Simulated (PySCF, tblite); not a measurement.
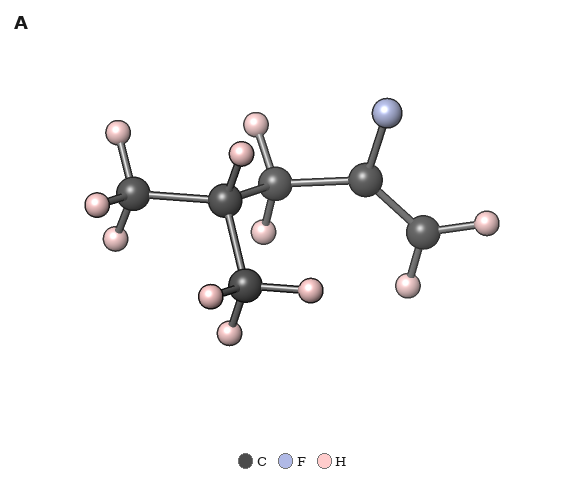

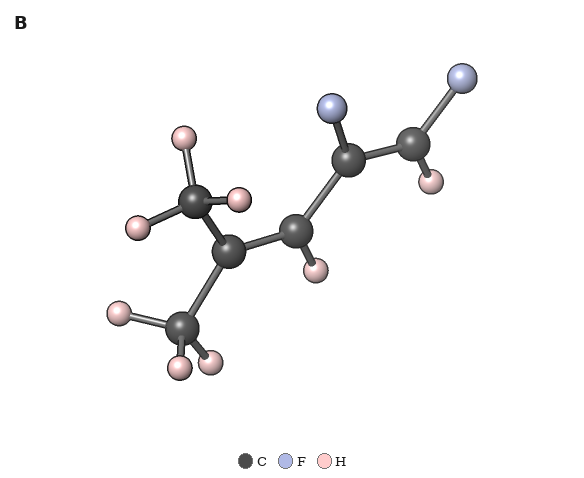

Two related species, optimised with GFN2-xTB; properties computed with PySCF 2.14.0. Both: charge 0, singlet.

Identify both.

Answer. A is C6H11F (C=C(F)CC(C)C), B is C6H8F2 (CC(C)=C/C(F)=C/F).

Compare them. With PBE0/pcSseg-1: dipole moment (D), HOMO–LUMO gap (eV), HOMO energy (Kohn–Sham orbital) (eV). With B3LYP/def2-SVPD: lowest vertical singlet excitation (eV), mean static polarisability (bohr³).

```csv
quantity,A,B
dipole moment (D),1.53,2.84
HOMO–LUMO gap (eV),7.84,5.62
HOMO energy (Kohn–Sham orbital) (eV),−7.31,−6.32
lowest vertical singlet excitation (eV),6.68,5.38
mean static polarisability (bohr³),75.1,82.5
```

Each is one conformer, and GFN2-xTB frequency runs at these geometries show minima.
